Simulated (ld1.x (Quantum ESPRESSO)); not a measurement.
# Pseudopotential generation for cadmium: ultrasoft, LDA (PW92)

Task: generate the file, and judge it by its errors in other configurations, its logarithmic derivatives, its ghosts and its cutoff.

Program: ld1.x (Quantum ESPRESSO) 7.5. Reference atom: LDA (PW92), scalar-relativistic, spherical and spin-unpolarised. All values are calculated.

## 1. The atom and the settings

The settings as typed:

```json
{"element": "cadmium (Cd, Z = 48)", "type": "ultrasoft", "frozen core": "[Ar] 3d10", "valence charge": "20", "reference configuration": "4s2 4p6 4d10 5s2 5p0", "partial waves": "4s (bound): rcut 1.15, rcutus 1.40 bohr; 5s (bound): rcut 1.15, rcutus 1.40 bohr; 4p (bound): rcut 1.30, rcutus 1.60 bohr; 5p (bound, empty): rcut 1.30, rcutus 1.60 bohr; 4d (bound): rcut 1.35, rcutus 1.55 bohr; 4d channel at -0.05 Ry: rcut 1.35, rcutus 1.55 bohr; 4f channel at 0.3 Ry: rcut 1.35, rcutus 1.70 bohr; 4f channel at 0.75 Ry: rcut 1.35, rcutus 1.70 bohr", "local potential": "all-electron potential smoothed inside 1.25 bohr (lloc = -2)", "core correction": "not asked for", "augmentation charge": "PSQ, inside the norm-conserving radii"}
```

An earlier all-electron run gives the scale for the radii.

All-electron outer shells of the reference configuration (LDA (PW92), scalar-relativistic, ld1.x):

| shell | level (eV) | outermost node (bohr) | outermost maximum (bohr) |
| --- | --- | --- | --- |
| 3p | -600.93 | 0.14 | 0.32 |
| 3d | -394.00 | – | 0.27 |
| 4s | -105.84 | 0.43 | 0.79 |
| 4p | -66.99 | 0.43 | 0.84 |
| 4d | -11.90 | 0.42 | 0.98 |
| 5s | -5.96 | 1.07 | 2.32 |
| 5p | -1.33 | 1.20 | 3.25 |

## 2. The generation run

Contents of Cd.in:

```
 &input
   title='Cd', zed=48., rel=1, dft='PW', iswitch=3,
   config='[Kr] 4d10 4f-2 5s2 5p0',
   nld=4, rlderiv=1.85, eminld=-10.0, emaxld=5.0, deld=0.04
 /
 &inputp
   pseudotype=3, tm=.true., lloc=-2, rcloc=1.25,
   nlcc=.false.,
   which_augfun='PSQ', rmatch_augfun_nc=.true.,
   file_pseudopw='Cd.UPF', file_wfcaegen='ae.wfc', file_wfcncgen='nc.wfc', file_beta='beta', file_chi='chi', file_wfcusgen='us.wfc'
 /
8
4S  1  0   2.00   0.00  1.15  1.40  0.0
5S  2  0   2.00   0.00  1.15  1.40  0.0
4P  2  1   6.00   0.00  1.30  1.60  0.0
5P  3  1   0.00   0.00  1.30  1.60  0.0
4D  3  2  10.00   0.00  1.35  1.55  0.0
4D  3  2   0.00  -0.05  1.35  1.55  0.0
4F  4  3  -2.00   0.30  1.35  1.70  0.0
4F  4  3  -2.00   0.75  1.35  1.70  0.0
 &test
   configts(1)='4s2 4p6 4d10 5s2 5p0'
 /
```

Command:

```
$ ld1.x < Cd.in > Cd.out
```

What the program wrote to Cd.out (without the banner and most projector matrices):

```text
     Program LD1 v.7.5
     --------------------------- All-electron run ----------------------------

     Cd
     scalar relativistic calculation

     atomic number is 48.00
     dft =PW   lsd =0 sic =0 latt =0  beta=0.20 tr2=1.0E-14
     Exchange-correlation= PW
                           (   1   4   0   0   0   0   0)
     mesh =1239 r(mesh) =  99.86297 a.u. xmin = -7.00 dx = 0.01250
     1 Ry =  13.60569312 eV, c = 137.03599908

     n l     nl                  e(Ry)          e(Ha)          e(eV)
     1 0     1S 1( 2.00)     -1947.2309      -973.6155    -26493.4263
     2 0     2S 1( 2.00)      -289.1565      -144.5783     -3934.1749
     2 1     2P 1( 6.00)      -259.6245      -129.8122     -3532.3707
     3 0     3S 1( 2.00)       -53.8558       -26.9279      -732.7459
     3 1     3P 1( 6.00)       -44.1678       -22.0839      -600.9339
     4 0     4S 1( 2.00)        -7.7794        -3.8897      -105.8447
     4 1     4P 1( 6.00)        -4.9236        -2.4618       -66.9889
     3 2     3D 1(10.00)       -28.9583       -14.4792      -393.9978
     4 2     4D 1(10.00)        -0.8745        -0.4373       -11.8986
     5 0     5S 1( 2.00)        -0.4377        -0.2188        -5.9551
     5 1     5P 1( 0.00)        -0.0974        -0.0487        -1.3257

     final scf error:  2.4E-15 reached in  26 iterations

     Etot =  -11179.222207 Ry,   -5589.611104 Ha, -152101.066705 eV

     Ekin =   11629.846639 Ry,    5814.923319 Ha,  158232.124437 eV
     Encl =  -27039.616943 Ry,  -13519.808471 Ha, -367892.730286 eV
     Eh   =    4528.955143 Ry,    2264.477571 Ha,   61619.573839 eV
     Exc  =    -298.407046 Ry,    -149.203523 Ha,   -4060.034694 eV

     normalization and overlap integrals

     s(1S/1S) =  1.000000  <r> =   0.0304  <r2> =    0.0013  r(max) =   0.0198
     s(2S/2S) =  1.000000  <r> =   0.1318  <r2> =    0.0205  r(max) =   0.1112
     s(2P/2P) =  1.000000  <r> =   0.1149  <r2> =    0.0161  r(max) =   0.0888
     s(3S/3S) =  1.000000  <r> =   0.3590  <r2> =    0.1474  r(max) =   0.3259
     s(3P/3P) =  1.000000  <r> =   0.3576  <r2> =    0.1484  r(max) =   0.3178
     s(4S/4S) =  1.000000  <r> =   0.8785  <r2> =    0.8751  r(max) =   0.7916
     s(4P/4P) =  1.000000  <r> =   0.9598  <r2> =    1.0568  r(max) =   0.8427
     s(3D/3D) =  1.000000  <r> =   0.3350  <r2> =    0.1335  r(max) =   0.2668
     s(4D/4D) =  1.000000  <r> =   1.2923  <r2> =    2.0439  r(max) =   0.9790
     s(5S/5S) =  1.000000  <r> =   2.8669  <r2> =    9.5132  r(max) =   2.3194
     s(5P/5P) =  1.000000  <r> =   4.3464  <r2> =   22.7000  r(max) =   3.2505

     ------------------------ End of All-electron run ------------------------

     --------------------- Generating US pseudopotential ---------------------

      Generating local potential from pseudized AE potential:
      Matching radius rcloc =   1.2500
      Enforcing V''(0)=0 (lloc=-2)

      Local pseudo, rcloc= 1.257 Estimated cut-off energy=    20.35 Ry
      Wfc-us  4S rcutus= 1.389  Estimated cut-off energy=    28.39 Ry
      Wfc-us  5S rcutus= 1.389  Estimated cut-off energy=    56.82 Ry
      Wfc-us  4P rcutus= 1.614  Estimated cut-off energy=    33.09 Ry
      Wfc-us  5P rcutus= 1.614  Estimated cut-off energy=    61.59 Ry
      Wfc-us  4D rcutus= 1.535  Estimated cut-off energy=    49.29 Ry
      Wfc-us  4D rcutus= 1.535  Estimated cut-off energy=    53.79 Ry
      Wfc-us  4F rcutus= 1.697  Estimated cut-off energy=    49.21 Ry
      Wfc-us  4F rcutus= 1.697  Estimated cut-off energy=    49.66 Ry

     Q pseudized with Bessel functions
     Expected ecutrho=     274.0349 due to l1=  3   l2=  3

     ------------------- End of pseudopotential generation -------------------

     [... the all-electron block is printed once more ...]


     Computing logarithmic derivative in   1.84056
     Computing logarithmic derivative in   1.84056
     Computing the partial wave expansion
     R is outside the sphere for l=    0 j= 0.00
     R is outside the sphere for l=    0 j= 0.00
     R is outside the sphere for l=    1 j= 0.00
     R is outside the sphere for l=    1 j= 0.00
     R is outside the sphere for l=    2 j= 0.00
     R is outside the sphere for l=    2 j= 0.00
     R is outside the sphere for l=    3 j= 0.00
     R is outside the sphere for l=    3 j= 0.00

     ---------------------- Testing the pseudopotential ----------------------

     Cd
     scalar relativistic calculation

     atomic number is 48.00   valence charge is 20.00
     dft =PW   lsd =0 sic =0 latt =0  beta=0.20 tr2=1.0E-14
     mesh =1239 r(mesh) =  99.86297 xmin = -7.00 dx = 0.01250

     n l     nl             e AE (Ry)        e PS (Ry)    De AE-PS (Ry)
     1 0     4S   1( 2.00)       -7.77944       -7.77930       -0.00015
     2 1     4P   1( 6.00)       -4.92359       -4.92346       -0.00013
     3 2     4D   1(10.00)       -0.87453       -0.87443       -0.00010
     2 0     5S   1( 2.00)       -0.43769       -0.43766       -0.00003
     3 1     5P   1( 0.00)       -0.09743       -0.09742       -0.00001

     eps = 4.6E-15  iter =  8

     Etot =  -11179.222207 Ry,   -5589.611104 Ha, -152101.066705 eV
     Etotps =  -336.770777 Ry,    -168.385388 Ha,   -4581.999839 eV

     Ekin =      97.079611 Ry,      48.539806 Ha,    1320.835400 eV
     Encl =    -699.524139 Ry,    -349.762069 Ha,   -9517.510764 eV
     Ehrt =     291.435016 Ry,     145.717508 Ha,    3965.175387 eV
     Ecxc =     -29.856241 Ry,     -14.928120 Ha,    -406.214850 eV
     Epseu=       4.094976 Ry,       2.047488 Ha,      55.714989 eV

     ---------------------- End of pseudopotential test ----------------------
```

Wall time 2.3 s (1 thread of Neoverse-V2, shared host). This counts the later configuration tests of the new file too.

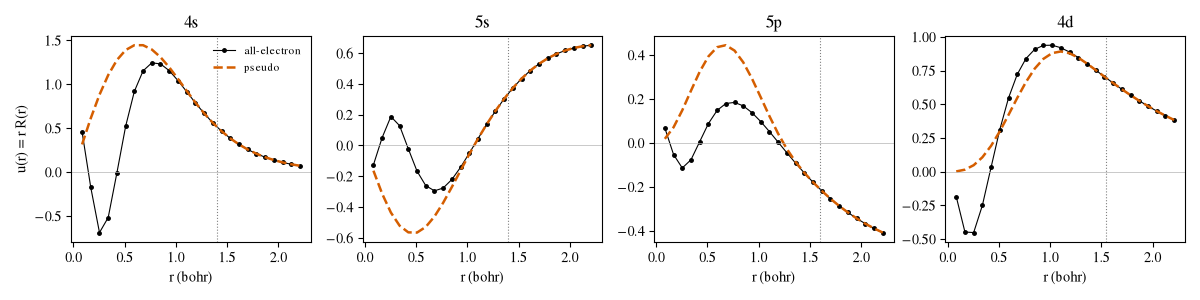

All-electron and pseudo partial waves (4s, 5s, 5p, 4d), with the matching radii dotted. The curves join 26 sampled radii, too few to resolve the innermost nodes.

(Part 1 of 2 ends here.)
